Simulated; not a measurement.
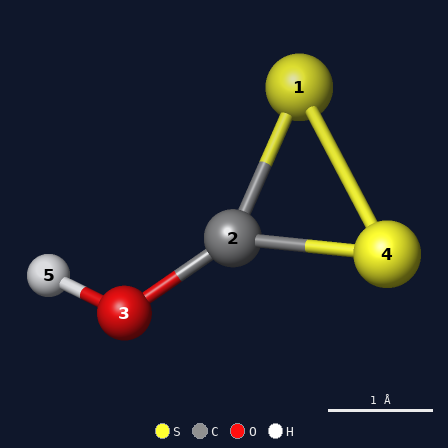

Orthographic view with a scale bar. The species has charge +1 and is a spin singlet. Computed geometry: PBE-D4/def2-SVP optimisation. No frequency run is at hand to confirm it as a minimum.

Write Cartesian coordinates in Å in the frame of the picture: x to the right, y up, z towards the viewer, origin at the mean of the atomic positions.

```xyz
5
CHOS2
S    0.78   1.42  -0.50
C    0.14  -0.04   0.09
O   -0.91  -0.77   0.05
S    1.63  -0.20   0.87
H   -1.64  -0.40  -0.51
```

Run time: the calculation behind this (5 atoms in its input) needed 8.5 s on 2 threads of Arm Neoverse V1. The host was shared, so the time is rough. The program was a development build.
